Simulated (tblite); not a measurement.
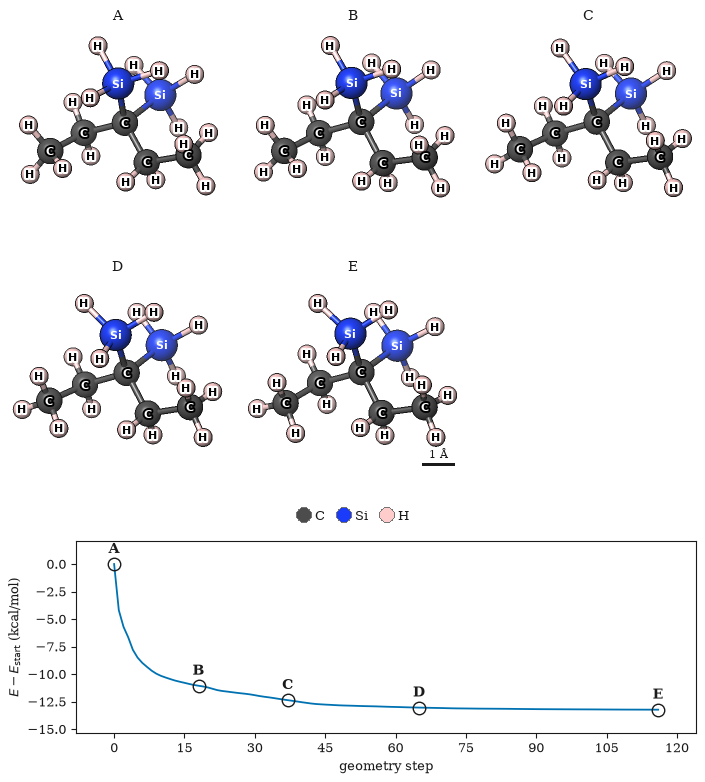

Frames of a relaxation of C5H16Si2, marked on the history of the run. A ball-and-stick model, seen at a tilt.

Computed with tblite, GFN2-xTB geometry optimisation, gas phase. 

Q: What happens along the run?

A: The atom that moves furthest after the best rigid fit is an H atom (0.72 Å). Largest moves by element: H 0.72 Å, C 0.12 Å, Si 0.11 Å. Near-neighbour distances that change, for instance: C–Si 1.850 → 1.915 Å, C–C 1.478 → 1.536 Å, C–C 1.510 → 1.542 Å, C–H 1.125 → 1.096 Å. Bond angles that change, for instance: Si–C–Si 103.7° → 110.0°, C–Si–H 107.7° → 112.8°, H–Si–H 113.2° → 108.2°. Among other motions, groups turn about C–C by about 35°, C–Si by about 20°. Over 116 geometry steps the energy falls by 13.2 kcal/mol. From step 0 to 18: an H atom moves most (0.27 Å), energy −11.1 kcal/mol. From step 18 to 37: an H atom moves most (0.29 Å), energy −1.31 kcal/mol. From step 37 to 65: H atoms move most (0.24 Å), energy −0.68 kcal/mol. From step 65 to 116: an H atom moves most (0.26 Å), energy −0.19 kcal/mol.

```json
{"step": "0", "E − E(0), kcal/mol": "0.00"}
{"step": "1", "E − E(0), kcal/mol": "-4.19"}
{"step": "2", "E − E(0), kcal/mol": "-5.70"}
{"step": "3", "E − E(0), kcal/mol": "-6.65"}
{"step": "4", "E − E(0), kcal/mol": "-7.79"}
{"step": "5", "E − E(0), kcal/mol": "-8.50"}
{"step": "6", "E − E(0), kcal/mol": "-8.97"}
{"step": "7", "E − E(0), kcal/mol": "-9.34"}
{"step": "8", "E − E(0), kcal/mol": "-9.68"}
{"step": "9", "E − E(0), kcal/mol": "-9.96"}
{"step": "10", "E − E(0), kcal/mol": "-10.16"}
{"step": "16", "E − E(0), kcal/mol": "-10.89"}
{"step": "21", "E − E(0), kcal/mol": "-11.33"}
{"step": "27", "E − E(0), kcal/mol": "-11.74"}
{"step": "32", "E − E(0), kcal/mol": "-12.05"}
{"step": "38", "E − E(0), kcal/mol": "-12.42"}
{"step": "43", "E − E(0), kcal/mol": "-12.71"}
{"step": "49", "E − E(0), kcal/mol": "-12.85"}
{"step": "55", "E − E(0), kcal/mol": "-12.92"}
{"step": "60", "E − E(0), kcal/mol": "-12.98"}
{"step": "66", "E − E(0), kcal/mol": "-13.04"}
{"step": "71", "E − E(0), kcal/mol": "-13.09"}
{"step": "77", "E − E(0), kcal/mol": "-13.13"}
{"step": "83", "E − E(0), kcal/mol": "-13.15"}
{"step": "88", "E − E(0), kcal/mol": "-13.17"}
{"step": "94", "E − E(0), kcal/mol": "-13.19"}
{"step": "99", "E − E(0), kcal/mol": "-13.20"}
{"step": "105", "E − E(0), kcal/mol": "-13.21"}
{"step": "110", "E − E(0), kcal/mol": "-13.22"}
{"step": "116", "E − E(0), kcal/mol": "-13.23"}
```

The GFN2-xTB geometry optimisation behind this (23 atoms in its input) needed 3.3 s on one thread of Intel Xeon at 2.5 GHz, with a peak memory of 0.18 GiB. The host was shared with other jobs.
